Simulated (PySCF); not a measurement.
```xyz
5
charge 0, multiplicity 1
C     0.0000    0.0000    0.0000
F     1.0920   -0.0001    0.7722
F    -1.0920    0.0000    0.7722
F     0.0000    1.0920   -0.7721
F     0.0000   -1.0920   -0.7722
```

Computed geometry: PBE/def2-TZVP optimisation.

What structure does this define?

The molecule is CF₄. Its SMILES string is `FC(F)(F)F`. Among its groups: C–F bond. This geometry has Td symmetry. Coordination: 1 C tetrahedral.

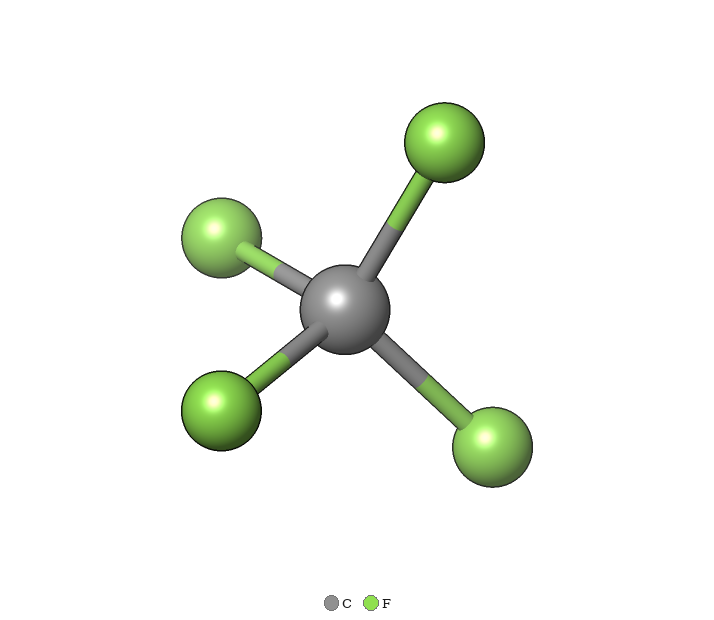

The run behind this (5 atoms in its input) took 1.9 min on 4 threads (processor not recorded).
